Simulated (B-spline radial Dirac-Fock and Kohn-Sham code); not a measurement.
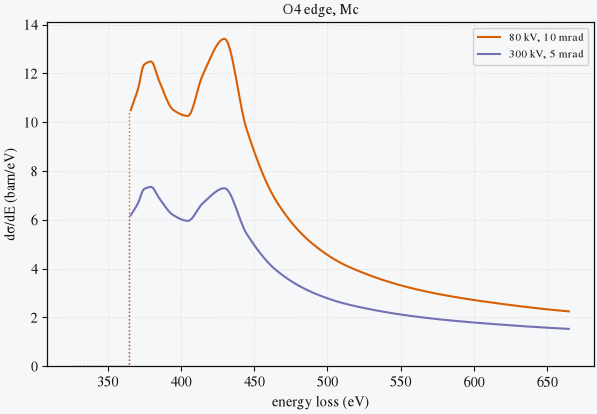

Energy-differential cross section of an inner-shell edge in electron energy loss, for the beam voltage and collection angle in the key. The figure is for the moscovium atom, O4 (5d3/2) edge at 364.8 eV (a computed orbital energy). The calculation used the first Born approximation on oscillator strengths in a Dirac–Hartree–Slater potential with a Latter tail, continuum alone (no white lines or fine structure) (a B-spline radial code).

Question: What partial cross section goes with a 100 eV window at 80 kV, 10 mrad?

Answer: 1090 barn.
